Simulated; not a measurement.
## Ti: single-point calculation

Ti (P6₃/mmc, 2 atoms in the cell), computed with DFT, r2SCAN, plane waves, PAW, no spin polarisation.

Figures and captions count atoms from 1; the log counts them from 0 in places.

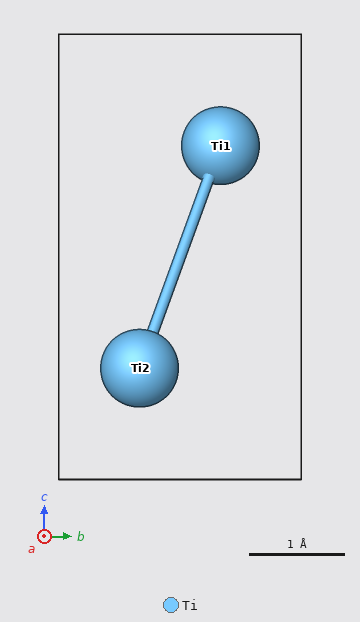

The structure (ball-and-stick view of the cell of the calculation, along the a axis; atoms are numbered from 1 in the order of the input). An atom can appear more than once, as a periodic image. Near neighbours in the periodic cell (some may lie outside the picture): Ti has 12 Ti at 2.90 to 2.95 Å.

**Input file**
```yaml
crystal:
  lattice:
    - [2.950000246908, 2.886764380227e-11, 0.0]
    - [-1.475000123479, 2.554775154978, 0.0]
    - [0.0, 0.0, 4.6846003921]
  atoms:
    - { symbol: Ti, position: [0.3333333333333, 0.6666666666667, 0.75] }
    - { symbol: Ti, position: [0.6666666666667, 0.3333333333333, 0.25] }
basis:
  ecutwfc: 500
  ecutrho_ratio: 4
kpoints:
  mp_grid: { grid: [14, 14, 8] }
hamiltonian:
  xc: r2scan
scf:
  occupations: { method: gaussian, width: 0.05 }
  algorithm: direct_min
output:
  forces: true
  stress: true
  write_density: true
  write_potential: true
  elf: true
  volumetric_format: npy
accuracy: low
```

Launched with:
```bash
dft run input.yaml --threads 4 --pin off --max-ram 9216MiB --backend cpu --events-out ev --progress --plain --runs-dir out
```

**Output**
```
settings of this run that can trade accuracy for cost: accuracy: low. Do not mix this run's numbers with those of runs without the same settings; the input reference describes each key
Engine: dft, aarch64-unknown-linux-gnu
Pseudopotentials: kind: paw
Pseudopotential: Ti, paw, valence charge 12, recommended cutoff 500 eV (meta_gga), Ti.paw
Functional definition: r2SCAN
  parameter k0 = 0.174
  parameter k1 = 0.065
  parameter a1 = 4.9479
  exchange = r2scan_x(k0 = k0, k1 = k1, a1 = a1)
  correlation = r2scan_c
Crystal: 2 atoms, lattice volume = 35.306 Å³
Basis set: ecut = 500 eV, 929 PW (Γ), exchange–correlation on 72×72×108 points (27 copies of the dense FFT grid, shifted against one another)
Bands: 16, of which v1, the nominal top of the filled ones, is band 12 counted from 1 (11 counted from 0)
Symmetry: 24 space group operations
Space group: P63/mmc (ITA 194), of the structure as read, at distance tolerance 3.3e-5 Å
k-points: 120 of 1568
Non-local potential: Ti, projectors of the file, l = 0: 3, l = 1: 2, l = 2: 3, l = 3: 1
PAW form: soft (Blöchl's): semilocal exchange-correlation on the pseudo side does not see the compensation charge
PAW frozen core: Ti, regenerated for the run's functional (the file was generated under x = pbe(κ = 0.804, μ = 0.2195149727645171), c = pbe(β = 0.06672455060314922))
PAW one-centre angular grid: Ti, 590 points (default); XC on 160 Gauss nodes
Initial density: superposition of atomic densities (neutral atoms: chi_scale 0, normalization atom), corrected by the library's trained network
Initial wavefunctions: pseudopotential atomic-orbital guess
Functional: x = r2scan, c = r2scan; τ floored in thin density (d = 2e-4 eV/Å³)
SCF iter   1: F=—  HF=-5008.697071 eV  |F-HF|=—  |Δ(HF+E_count)|=         —  Δρ=1.68e-2  dr2=8.81e-2  dr2_τ=1.49e-2  ethr=1.77e-3  ⟨swp⟩=5.1  Hψ=8051  notcnv=0
preconditioner: auto → none  [metal: Δε(μ)=0.010 eV  Ē_g=3.111 eV  σ=0.050 eV  W_gap=0.12  n_scr=8 (ndim 8)  ℏωp=17.7 eV  f_vac=0.000  D(μ)=1.81/eV (n_scr^D=22)]
SCF iter   2: F=—  HF=-5008.776760 eV  |F-HF|=—  |Δ(HF+E_count)|=   7.97e-2  Δρ=1.89e-2  dr2=1.10e-1  dr2_τ=6.02e-3  ethr=3.67e-4  ⟨swp⟩=4.9  Hψ=6980  notcnv=0
iter 3 solved again at ethr=5.93e-6 eV; its pass at ethr=3.67e-4 eV (dr2=1.42e-3 eV) is discarded
SCF iter   3: F=—  HF=-5008.737007 eV  |F-HF|=—  |Δ(HF+E_count)|=   3.98e-2  Δρ=2.17e-3  dr2=1.82e-3  dr2_τ=5.48e-5  ethr=5.93e-6  ⟨swp⟩=4.4  Hψ=9460  notcnv=0  defer=7
eigensolver tolerance schedule calibrated: the retry pair's looser diagonalisation under-reported the residual by θ = 0.22 (0.12/decade); ethr = c·dr2/N_el runs at the constant in force after the calibration composes with the one it found (an armed cap, an earlier calibration), c = 6.7e-2
SCF iter   4: F=—  HF=-5008.736601 eV  |F-HF|=—  |Δ(HF+E_count)|=   4.06e-4  Δρ=8.47e-5  dr2=1.02e-6  dr2_τ=4.36e-7  ethr=5.12e-6  ⟨swp⟩=3.0  Hψ=4125  notcnv=0  defer=1
SCF iter   5: F=—  HF=-5008.736603 eV  |F-HF|=—  |Δ(HF+E_count)|=   1.92e-6  Δρ=3.36e-5  dr2=2.96e-7  dr2_τ=2.39e-8  ethr=2.87e-9  ⟨swp⟩=5.9  Hψ=6338  notcnv=0
SCF iter   6: F=—  HF=-5008.736602 eV  |F-HF|=—  |Δ(HF+E_count)|=   6.39e-8  Δρ=1.50e-5  dr2=8.12e-8  dr2_τ=2.80e-9  ethr=8.32e-10  ⟨swp⟩=4.8  Hψ=4760  notcnv=0
SCF iter   7: F=-5008.736602 eV  HF=-5008.736602 eV  |F-HF|=3.22e-10  |Δ(HF+E_count)|=   2.42e-8  Δρ=1.11e-6  dr2=2.42e-10  dr2_τ=6.25e-11  ethr=2.28e-10  ⟨swp⟩=2.6  Hψ=3459  notcnv=0
SCF 1 converged in 7 iterations: F = -5008.736602 eV  dr2 = 2.42e-10
  Residual-converged pass: ⟨swp⟩=5.9  Hψ=7665  notcnv=0  max |occ|·‖R‖ = 1.0e-8 eV (tolerance 1.0e-8 eV)  dr2=3.58e-10  dr2_τ=9.05e-11  dr2_onsite=2.38e-10  max |Δocc| = 3.3e-9
  greatest PAW one-centre occupation: 1.000 electrons in one spin orbital (limit 2), on the Ti atom at site 1 (counted from 0), in its partial waves of l = 1
SCF converged after 7 iterations
Stability not checked: this state was not tested for a lower state beside it, because a direct minimisation reached the state, and no test of it is asked (direct_minimisation; see scf.lower_state_search)
Free energy (F): -5008.736602 eV
Harris-Foulkes:  -5008.736602 eV  (|F-HF|=3.22e-10)
Internal energy: -5008.734750 eV  (E = F + TS)
E sigma→0 (E₀):  -5008.735676 eV
Entropy (-TS):   -0.001852 eV (-0.926 meV/atom)
Fermi energy:    13.171029 eV
--- Per-component energies (eV) ---
  E_band       = -348.003659
  E_kinetic    = 543.772564
  E_local      = -1636.530824  (includes V_loc(G=0)·N_el)
  E_nonlocal   = 14.414415
  E_hartree    = 668.414680
  E_xc         = -185.372341
  E_vxc        = -264.928216  (∫ρ·V_xc dr)
  E_paw        = -2113.182906  (= ΣΔE_a)
  E_vpaw       = -359.780090  (= ΣTr[D̂ρ^β])
  E_aug_tail   = 0.000169  (compensation charges beyond the density's cutoff)
  E_vtau       = 18.219732  (kinetic-family band-sum trace: ∫τ·v_τ [+ j·A + Jᵃ·Aᵃ] dr)
  E_ewald      = -2299.743594
  E_core_change = -0.506914  (= ΣΔE_core)
  E_smearing   = -0.001852  (= −TS)
  E_closure    = 0.000000  (closes the sum)
  Σ components = -5008.736602   (vs F -5008.736602, Δ=0.00e0)
--- Forces (eV/Å), atoms counted from 1 ---
  atom   1  Ti    -0.00000000    -0.00000000     0.00000000
  atom   2  Ti     0.00000000     0.00000000     0.00000000
  max |Σ_I F_I| component: 7.40e-17 eV/Å
--- Stress (GPa, compression-positive) ---
       -2.071580       0.000000       0.000000
       -0.000000      -2.071580       0.000000
        0.000000       0.000000      -2.916997
  P = ⅓ Tr σ = -2.3534 GPa (-23.534 kbar)
--- Band table (eV; the first three rows and the last of 120) ---
  k-point 0: bands = ["-46.1283", "-45.9958", "-21.6562", "-21.0217", "-21.0217", "-20.9623", "-20.9254", "-20.9254", "6.5515", "10.3352", "13.6547", "14.0170", "14.0170", "14.0942", "14.5289", "14.5289"]
  k-point 1: bands = ["-46.1233", "-46.0009", "-21.6307", "-21.0180", "-21.0180", "-20.9898", "-20.9291", "-20.9291", "6.6873", "10.2467", "13.4614", "13.9611", "13.9611", "14.0163", "14.4579", "14.4579"]
  k-point 2: bands = ["-46.1091", "-46.0154", "-21.5580", "-21.0676", "-21.0076", "-21.0076", "-20.9395", "-20.9395", "7.0831", "9.9133", "13.1391", "13.8009", "13.8798", "13.8798", "14.2855", "14.2855"]
  k-point 119: bands = ["-45.9830", "-45.9830", "-21.4787", "-21.4787", "-21.2799", "-21.2799", "-21.0551", "-21.0551", "11.6475", "11.6475", "12.2925", "12.2925", "12.8007", "12.8007", "14.9766", "14.9766"]
settings of this run that can trade accuracy for cost: accuracy: low. Do not mix this run's numbers with those of runs without the same settings; the input reference describes each key
```

**File rho_z.tsv**
```
# z_ang	rho[e/angstrom^3]
# format = dft-planar-average/11
# lattice	2.950000247	0.000000000	0.000000000
# lattice	-1.475000123	2.554775155	0.000000000
# lattice	0.000000000	0.000000000	4.684600392
# sites	2
# site	22	-0.000000000	1.703183437	3.513450294
# site	22	1.475000123	0.851591718	1.171150098
0.000000	1.914077e-1
0.130128	1.969952e-1
0.260256	2.177584e-1
0.390383	2.734101e-1
0.520511	4.013010e-1
0.650639	6.257094e-1
0.780767	9.214096e-1
0.910895	1.214317e0
1.041022	1.422806e0
1.171150	1.497094e0
1.301278	1.422806e0
1.431406	1.214317e0
1.561533	9.214096e-1
1.691661	6.257094e-1
1.821789	4.013010e-1
1.951917	2.734101e-1
2.082045	2.177584e-1
2.212172	1.969952e-1
2.342300	1.914077e-1
2.472428	1.969952e-1
2.602556	2.177584e-1
2.732684	2.734101e-1
2.862811	4.013010e-1
2.992939	6.257094e-1
3.123067	9.214096e-1
3.253195	1.214317e0
3.383323	1.422806e0
3.513450	1.497094e0
3.643578	1.422806e0
3.773706	1.214317e0
3.903834	9.214096e-1
4.033961	6.257094e-1
4.164089	4.013010e-1
4.294217	2.734101e-1
4.424345	2.177584e-1
4.554473	1.969952e-1
```

**File v_z.tsv**
```
# z_ang	v_es[eV]	v_tot[eV]
# format = dft-planar-average/11
# xc	r2scan
# density_cutoff_ev	2000
# datasets	Ti=:simpson_from_first_knot:soft:shift=0
# lattice	2.950000247	0.000000000	0.000000000
# lattice	-1.475000123	2.554775155	0.000000000
# lattice	0.000000000	0.000000000	4.684600392
# sites	2
# site	22	-0.000000000	1.703183437	3.513450294
# site	22	1.475000123	0.851591718	1.171150098
0.000000	1.280007e1	2.667401e0
0.130128	1.249903e1	2.284956e0
0.260256	1.144121e1	1.221284e0
0.390383	9.593308e0	-9.484440e-1
0.520511	7.314272e0	-3.948745e0
0.650639	5.027051e0	-7.113414e0
0.780767	3.064061e0	-9.900658e0
0.910895	1.618542e0	-1.180395e1
1.041022	7.520481e-1	-1.293487e1
1.171150	4.645979e-1	-1.329965e1
1.301278	7.520481e-1	-1.293487e1
1.431406	1.618542e0	-1.180395e1
1.561533	3.064061e0	-9.900658e0
1.691661	5.027051e0	-7.113414e0
1.821789	7.314272e0	-3.948745e0
1.951917	9.593308e0	-9.484440e-1
2.082045	1.144121e1	1.221284e0
2.212172	1.249903e1	2.284956e0
2.342300	1.280007e1	2.667401e0
2.472428	1.249903e1	2.284956e0
2.602556	1.144121e1	1.221284e0
2.732684	9.593308e0	-9.484440e-1
2.862811	7.314272e0	-3.948745e0
2.992939	5.027051e0	-7.113414e0
3.123067	3.064061e0	-9.900658e0
3.253195	1.618542e0	-1.180395e1
3.383323	7.520481e-1	-1.293487e1
3.513450	4.645979e-1	-1.329965e1
3.643578	7.520481e-1	-1.293487e1
3.773706	1.618542e0	-1.180395e1
3.903834	3.064061e0	-9.900658e0
4.033961	5.027051e0	-7.113414e0
4.164089	7.314272e0	-3.948745e0
4.294217	9.593308e0	-9.484440e-1
4.424345	1.144121e1	1.221284e0
4.554473	1.249903e1	2.284956e0
```

**Results in brief**

| quantity | value |
| --- | --- |
| outcome | converged |
| space group (tolerance 0.01 Å) | P6₃/mmc (194) |
| electrons treated | 24 |
| free energy | −5008.7366 eV |
| Fermi energy | 13.171 eV |
| pressure | −2.35 GPa |
| largest force (length of the vector) | under 0.001 eV/Å |
| hardware | 4 threads of Arm Neoverse V1, 24 GiB of memory available, shared host |
| wall time | 9 s (CPU time 34 s) |
| peak memory | 0.51 GiB |

**Notes**

Settings chosen away from the usual ones: accuracy = "low", scf.algorithm = "direct_min". These settings are looser than, or depart from, a standard set-up, so the numbers are not reference values for this system. The input asks for low accuracy.
